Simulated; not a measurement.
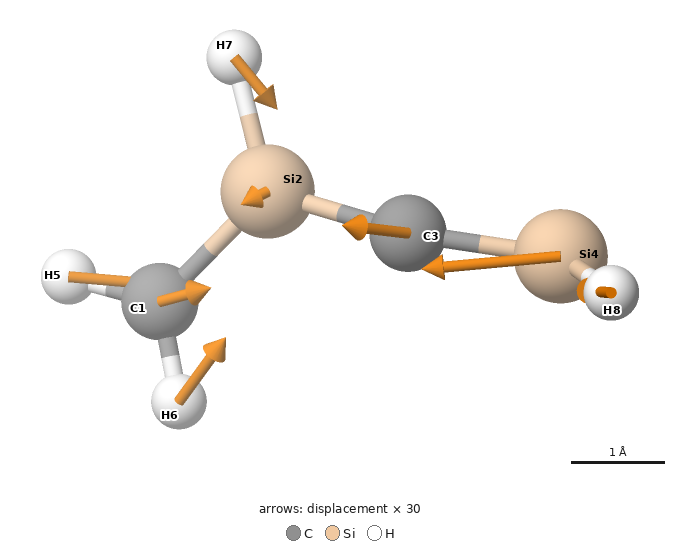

A relaxation of C₂H₄Si₂. The starting structure is drawn; orange arrows show the displacements, 30 times their true length. The two geometries are superimposed by the best rigid fit.

A ball-and-stick model, seen from a free direction.



Computed with RKS PBE0-D4/def2-TZVP. Set-up: force threshold 0.005 eV/Å; at most 200 steps.

Q: What happened in the run?

A: After 7 accepted moves (10 points after the start) the energy has fallen by 4.16 kJ/mol. The largest force component goes from 0.73 to 0.0027 eV/Å. The line search rejected the trial steps at points 2, 4, 6 of the run, counted from 0. Si4 moves most after the best rigid fit: 0.051 Å. By element the largest moves are Si 0.051 Å, H 0.043 Å, C 0.030 Å. Near-neighbour distances that change, for instance: C1–Si2 1.746 → 1.718 Å, C3–Si4 1.680 → 1.653 Å, Si4–H8 1.512 → 1.491 Å, Si2–H7 1.498 → 1.479 Å. Cost: 99 s on 2 threads of AMD EPYC 7571 (shared host).
